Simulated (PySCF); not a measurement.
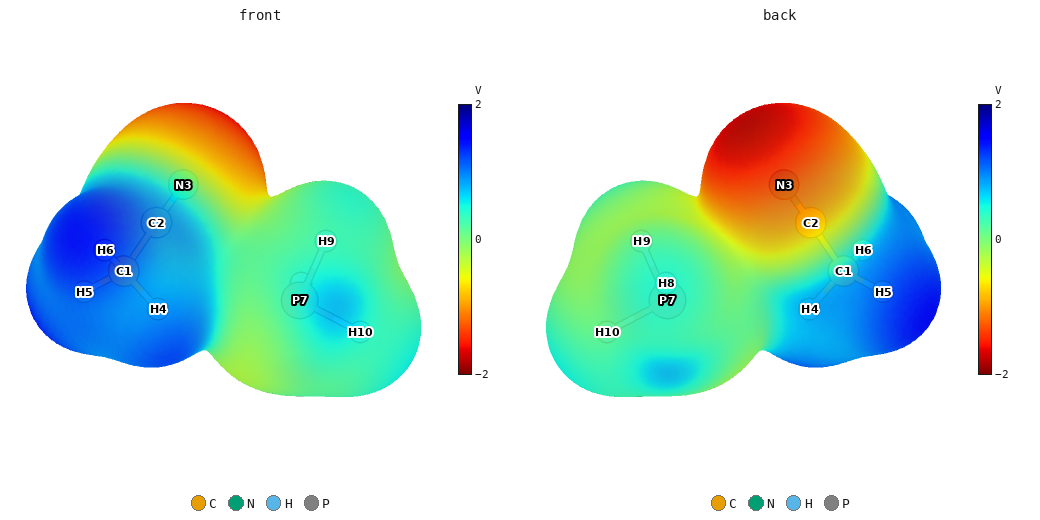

*C2H3N···PH3 (SMILES CC#N.P). The molecular electrostatic potential painted on the density surface at 0.002 e/bohr³, seen from the front and from behind; red is negative and blue positive.*

Geometry: PBE0-D3(BJ)/def2-SVPD.

Level of theory: wB97M-D3(BJ)/def2-TZVPD, SCF density, gas phase (PySCF 2.14.0).

The calculation's input:

```
{"job": {"kind": "inter", "xc": "wB97M-D3(BJ)", "basis": "def2-TZVPD", "pairs": false}, "charge": 0, "multiplicity": 1, "parts": [{"atoms": "0-5", "charge": 0, "multiplicity": 1}, {"atoms": "6-9", "charge": 0, "multiplicity": 1}]}
C     -0.699403    -0.149486    -0.302657
C      0.424226     0.189622     0.551984
N      1.309389     0.453685     1.247859
H     -1.516144    -0.543943     0.317939
H     -0.402719    -0.913129    -1.033916
H     -1.050368     0.741549    -0.840083
P     -1.015954    -0.898786     3.450279
H      0.248168    -1.491251     3.735272
H     -0.643360     0.375724     3.967551
H     -1.612523    -1.334509     4.672777
```

Run with:

```sh
OMP_NUM_THREADS=1 python cluster_run.py task.json out
```

Which sites attract a positive test charge, and which a negative one?

A positive charge is drawn to the negative regions and a negative charge to the positive ones. The most negative region (about −1.8 V) lies over N3, the most positive (about +1.5 V) over H5 and H6. N3 is a likely acceptor of a hydrogen bond.

How polar is the complex by this calculation?

Its dipole moment is 3.33 D.

Timing: the PySCF run behind this (10 atoms in its input) took 55 s on one thread of Arm Neoverse V2, with a peak memory of 0.66 GiB. The host was shared with other jobs.
